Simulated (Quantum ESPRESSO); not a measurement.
# Carriers in KZnCl3 (invented, perovskite type), part 5 of 6

Aim: where do the bands of KZnCl3 (invented, perovskite type) have their extrema, how heavy are electrons and holes, and what Seebeck coefficient follows?

Quantum ESPRESSO 7.5; DFT PBEsol, scalar-relativistic, plane waves, GBRV ultrasoft pseudopotentials.

So far, gap on the ground-state mesh (eV): step 2 (a first look on a coarse mesh) 1.08; step 3 (relaxing the structure) 1.55. The relaxed cell has a = 4.863 Å (conventional setting).

### 6. Bands along a path

Eigenvalues along a path through the zone show the dispersion between the points of the mesh.

A path through the symmetry points, for the eye.

bands.in reads:

```
 &control
  verbosity = 'high'
    calculation='bands',
    prefix='x',
    outdir='./tmp',
    pseudo_dir='./pseudo',
 /
 &system
  nbnd = 36
    ibrav=0,
    nat=5,
    ntyp=3,
    ecutwfc=45.0,
    ecutrho=270.0,
    occupations='fixed',
 /
 &electrons
  diago_full_acc = .true.
  diago_thr_init = 1.0d-9
    conv_thr=1.0d-12,
    mixing_beta=0.7,
    electron_maxstep=100,
 /
ATOMIC_SPECIES
 K      39.0983  K.upf
 Zn     65.3800  Zn.upf
 Cl     35.4500  Cl.upf
CELL_PARAMETERS angstrom
     4.863044324    0.000000000    0.000000000
     0.000000000    4.863044324    0.000000000
     0.000000000    0.000000000    4.863044324
ATOMIC_POSITIONS crystal
 K      0.000000000   0.000000000   0.000000000
 Zn     0.500000000   0.500000000   0.500000000
 Cl     0.500000000   0.500000000   0.000000000
 Cl     0.500000000   0.000000000   0.500000000
 Cl     0.000000000   0.500000000   0.500000000
K_POINTS crystal
 50
   0.000000000  0.000000000  0.000000000 1
   0.000000000  0.062500000  0.000000000 1
   0.000000000  0.125000000  0.000000000 1
   0.000000000  0.187500000  0.000000000 1
   0.000000000  0.250000000  0.000000000 1
   0.000000000  0.312500000  0.000000000 1
   0.000000000  0.375000000  0.000000000 1
   0.000000000  0.437500000  0.000000000 1
      [... 42 more points cut here ...]
```

On the command line:

```console
OMP_NUM_THREADS=1 mpirun -n 4 pw.x -nk 4 -in bands.in > bands.out
```

Output:

```text
[banner, memory and clock lines left out]
Program PWSCF v.7.5

     Atomic positions and unit cell read from directory:
     ./tmp/x.save/

     Message from routine setup:
     using ibrav=0 with symmetry is DISCOURAGED, use correct ibrav instead

     G-vector sticks info

     bravais-lattice index     =            0
     lattice parameter (alat)  =       9.1898  a.u.
     unit-cell volume          =     776.1064 (a.u.)^3
     number of atoms/cell      =            5
     number of atomic types    =            3
     number of electrons       =        50.00
     number of Kohn-Sham states=           36
     kinetic-energy cutoff     =      45.0000  Ry
     charge density cutoff     =     270.0000  Ry
     Exchange-correlation= SLA  PW   PSX  PSC
                           (   1   4  10   8   0   0   0)

     celldm(1)=   9.189822  celldm(2)=   0.000000  celldm(3)=   0.000000
     celldm(4)=   0.000000  celldm(5)=   0.000000  celldm(6)=   0.000000

     crystal axes: (cart. coord. in units of alat)
               a(1) = (   1.000000   0.000000   0.000000 )
               a(2) = (   0.000000   1.000000   0.000000 )
               a(3) = (   0.000000   0.000000   1.000000 )

     reciprocal axes: (cart. coord. in units 2 pi/alat)
               b(1) = (  1.000000  0.000000  0.000000 )
               b(2) = (  0.000000  1.000000  0.000000 )
               b(3) = (  0.000000  0.000000  1.000000 )

     PseudoPot. # 1 for K  read from file:
     ./pseudo/K.upf
     Pseudo is Ultrasoft + core correction, Zval =  9.0
     Using radial grid of  841 points,  6 beta functions with:
                l(1) =   0
                l(2) =   0
                l(3) =   1
                l(4) =   1
                l(5) =   2
                l(6) =   2
     Q(r) pseudized with  6 coefficients,  rinner =    1.500   1.500   1.500
                                                       1.500   1.500

     PseudoPot. # 2 for Zn read from file:
     ./pseudo/Zn.upf
     Pseudo is Ultrasoft, Zval = 20.0
     Using radial grid of  943 points,  6 beta functions with:
                l(1) =   0
                l(2) =   0
                l(3) =   1
                l(4) =   1
                l(5) =   2
                l(6) =   2
     Q(r) pseudized with  8 coefficients,  rinner =    1.100   1.100   1.100
                                                       1.100   1.100

     PseudoPot. # 3 for Cl read from file:
     ./pseudo/Cl.upf
     Pseudo is Ultrasoft + core correction, Zval =  7.0
     Using radial grid of  909 points,  6 beta functions with:
                l(1) =   0
                l(2) =   0
                l(3) =   1
                l(4) =   1
                l(5) =   2
                l(6) =   2
     Q(r) pseudized with  8 coefficients,  rinner =    1.300   1.300   1.300
                                                       1.300   1.300

     atomic species   valence    mass     pseudopotential
     K                 9.00    39.09830     K ( 1.00)
     Zn               20.00    65.38000     Zn( 1.00)
     Cl                7.00    35.45000     Cl( 1.00)

     48 Sym. Ops., with inversion, found

   Cartesian axes

     site n.     atom                  positions (alat units)
         1        K      tau(   1) = (   0.0000000   0.0000000   0.0000000  )
         2        Zn     tau(   2) = (   0.5000000   0.5000000   0.5000000  )
         3        Cl     tau(   3) = (   0.5000000   0.5000000   0.0000000  )
         4        Cl     tau(   4) = (   0.5000000   0.0000000   0.5000000  )
         5        Cl     tau(   5) = (   0.0000000   0.5000000   0.5000000  )

   Crystallographic axes

     site n.     atom                  positions (cryst. coord.)
         1        K      tau(   1) = (  0.0000000  0.0000000  0.0000000  )
         2        Zn     tau(   2) = (  0.5000000  0.5000000  0.5000000  )
         3        Cl     tau(   3) = (  0.5000000  0.5000000  0.0000000  )
         4        Cl     tau(   4) = (  0.5000000  0.0000000  0.5000000  )
         5        Cl     tau(   5) = (  0.0000000  0.5000000  0.5000000  )

     number of k points=    50
                       cart. coord. in units 2pi/alat
        k(    1) = (   0.0000000   0.0000000   0.0000000), wk =   0.0400000
        k(    2) = (   0.0000000   0.0625000   0.0000000), wk =   0.0400000
        k(    3) = (   0.0000000   0.1250000   0.0000000), wk =   0.0400000
        k(    4) = (   0.0000000   0.1875000   0.0000000), wk =   0.0400000
        k(    5) = (   0.0000000   0.2500000   0.0000000), wk =   0.0400000
        k(    6) = (   0.0000000   0.3125000   0.0000000), wk =   0.0400000
        [...]

                       cryst. coord.
        k(    1) = (   0.0000000   0.0000000   0.0000000), wk =   0.0400000
        k(    2) = (   0.0000000   0.0625000   0.0000000), wk =   0.0400000
        k(    3) = (   0.0000000   0.1250000   0.0000000), wk =   0.0400000
        k(    4) = (   0.0000000   0.1875000   0.0000000), wk =   0.0400000
        k(    5) = (   0.0000000   0.2500000   0.0000000), wk =   0.0400000
        k(    6) = (   0.0000000   0.3125000   0.0000000), wk =   0.0400000
        [...]

     Dense  grid:    57873 G-vectors     FFT dimensions: (  50,  50,  50)

     Smooth grid:    31559 G-vectors     FFT dimensions: (  40,  40,  40)

     Dynamical RAM for                 wfc:       2.17 MB

     Dynamical RAM for     wfc (w. buffer):       2.17 MB

     Dynamical RAM for           str. fact:       2.65 MB

     Dynamical RAM for           local pot:       0.00 MB

     Dynamical RAM for          nlocal pot:       5.43 MB

     Dynamical RAM for                qrad:       3.96 MB

     Dynamical RAM for          rho,v,vnew:       5.51 MB

     Dynamical RAM for           G-vectors:       3.55 MB

     Dynamical RAM for          h,s,v(r/c):       0.24 MB

     Dynamical RAM for          <psi|beta>:       0.05 MB

     Dynamical RAM for                 psi:       4.35 MB

     Dynamical RAM for                hpsi:       4.35 MB

     Dynamical RAM for                spsi:       4.35 MB

     Dynamical RAM for      wfcinit/wfcrot:       4.38 MB

     Dynamical RAM for           addusdens:      42.39 MB

     The potential is recalculated from file :
     ./tmp/x.save/charge-density

     negative rho (up, down):  4.429E-02 0.000E+00
     Starting wfcs are   33 randomized atomic wfcs +    3 random wfcs

     Band Structure Calculation
     Davidson diagonalization with overlap

     Computing kpt #:     1  of    13 on this pool

     Computing kpt #:     2  of    13 on this pool

     Computing kpt #:     3  of    13 on this pool

     Computing kpt #:     4  of    13 on this pool

     Computing kpt #:     5  of    13 on this pool

     Computing kpt #:     6  of    13 on this pool

     Computing kpt #:     7  of    13 on this pool

     Computing kpt #:     8  of    13 on this pool

     Computing kpt #:     9  of    13 on this pool

     Computing kpt #:    10  of    13 on this pool

     Computing kpt #:    11  of    13 on this pool

     Computing kpt #:    12  of    13 on this pool

     Computing kpt #:    13  of    13 on this pool

     ethr =  1.00E-09,  avg # of iterations = 60.4

     End of band structure calculation

          k = 0.0000 0.0000 0.0000 (  3911 PWs)   bands (ev):

  -120.2035 -74.5495 -74.5495 -74.5495 -24.0864 -10.5321  -9.4364  -9.4364
    -7.6373  -7.6373  -7.6373  -1.5366  -1.5366  -1.5366  -1.3502  -1.3502
     0.0761   0.0761   0.0761   2.7291   2.7291   2.7291   3.0545   3.0545
     3.0545   5.1371   9.0117  10.4661  10.4661  11.3771  11.3771  11.3771
    14.8136  14.8136  14.8136  16.6227

          k = 0.0000 0.0625 0.0000 (  3911 PWs)   bands (ev):

  -120.2035 -74.5495 -74.5495 -74.5495 -24.0863 -10.5242  -9.4454  -9.4360
    -7.6370  -7.6370  -7.6346  -1.5391  -1.5391  -1.5365  -1.3977  -1.3502
     0.0849   0.0849   0.1180   2.7173   2.7220   2.7220   2.9874   3.0454
     3.0454   5.2442   9.0677  10.4972  10.5153  11.3966  11.4203  11.4203
    14.7506  14.8271  14.8271  16.4257

          k = 0.0000 0.1250 0.0000 (  3927 PWs)   bands (ev):

  -120.2035 -74.5496 -74.5495 -74.5495 -24.0862 -10.5010  -9.4714  -9.4347
    -7.6362  -7.6362  -7.6268  -1.5463  -1.5463  -1.5364  -1.5199  -1.3501
     0.1103   0.1103   0.2260   2.6842   2.7004   2.7004   2.8160   3.0204
     3.0204   5.5354   9.2306  10.5880  10.6585  11.4551  11.5481  11.5481
    14.5740  14.8667  14.8667  15.9485

          k = 0.0000 0.1875 0.0000 (  3927 PWs)   bands (ev):

  -120.2035 -74.5496 -74.5495 -74.5495 -24.0860 -10.4642  -9.5122  -9.4329
    -7.6350  -7.6350  -7.6157  -1.6776  -1.5566  -1.5566  -1.5363  -1.3500
     0.1489   0.1489   0.3676   2.5931   2.6357   2.6650   2.6650   2.9859
     2.9859   5.9567   9.4854  10.7303  10.8823  11.5517  11.7548  11.7548
    14.3145  14.9295  14.9295  15.2784

     [... levels at further points cut ...]
          k = 0.5000 0.5000 0.0000 (  3932 PWs)   bands (ev):

  -120.2035 -74.5496 -74.5496 -74.5496 -24.0842  -9.8379  -9.7531  -9.7531
    -7.6228  -7.6054  -7.6054  -2.2407  -2.1512  -1.7024  -1.5999  -1.5999
    -0.3683   0.6919   1.2506   2.1947   2.1947   2.4017   2.4017   3.5598
     3.5631  10.2145  10.9914  10.9914  12.1139  12.6238  12.9866  13.0169
    13.0169  13.1061  13.3780  13.5325

     XML data file, pseudopotentials, collected wavefunctions
```

Run time: 26 s. Hardware: 4 MPI ranks of Intel Xeon Platinum 8488C (Sapphire Rapids), shared host; peak memory 0.11 GiB; 1.7 min of CPU time.

Electronic bands along the path, in eV, zero at the Fermi or highest occupied level of the dense run; v1 is the highest filled band, c1 the lowest empty one:

| point | v4 | v3 | v2 | v1 | c1 | c2 | c3 |
| --- | --- | --- | --- | --- | --- | --- | --- |
| Γ | -0.86 | -0.53 | -0.53 | -0.53 | 1.55 | 5.42 | 6.88 |
| X | -1.12 | -1.12 | -0.71 | -0.71 | 4.62 | 7.39 | 7.59 |
| M | -1.19 | -1.19 | -0.03 | -0.02 | 6.63 | 7.41 | 7.41 |
| Γ | -0.86 | -0.53 | -0.53 | -0.53 | 1.55 | 5.42 | 6.88 |
| R | -0.01 | 0.00 | 0.00 | 0.00 | 6.25 | 6.25 | 6.25 |
| X | -1.12 | -1.12 | -0.71 | -0.71 | 4.62 | 7.39 | 7.59 |
| jump to R | -0.01 | 0.00 | 0.00 | 0.00 | 6.25 | 6.25 | 6.25 |
| M | -1.19 | -1.19 | -0.03 | -0.02 | 6.63 | 7.41 | 7.41 |

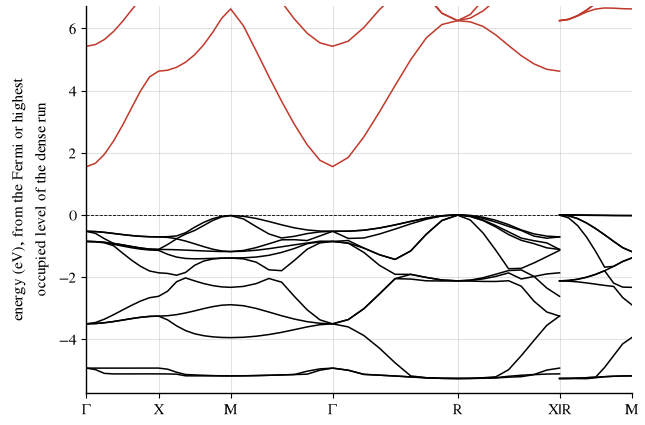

Electronic bands along the path; lines of filled and empty bands in two colours.

The path shows an indirect gap of 1.55 eV (valence top at R, conduction bottom at Γ). The least direct gap is 2.08 eV.

(Part 5 of 6 ends here.)

[Launcher and loader lines and one remark on files are left out of these logs.]

[Logs are printed without paths, hosts, clocks, repeated set-up lines and the standing remarks that a program may print on its own settings, such as how far it seeks lower states.]

[Hosts, paths, dates, database ids (printed as entryN), source tags and the programs' standing remarks are cut or masked in the printed files.]
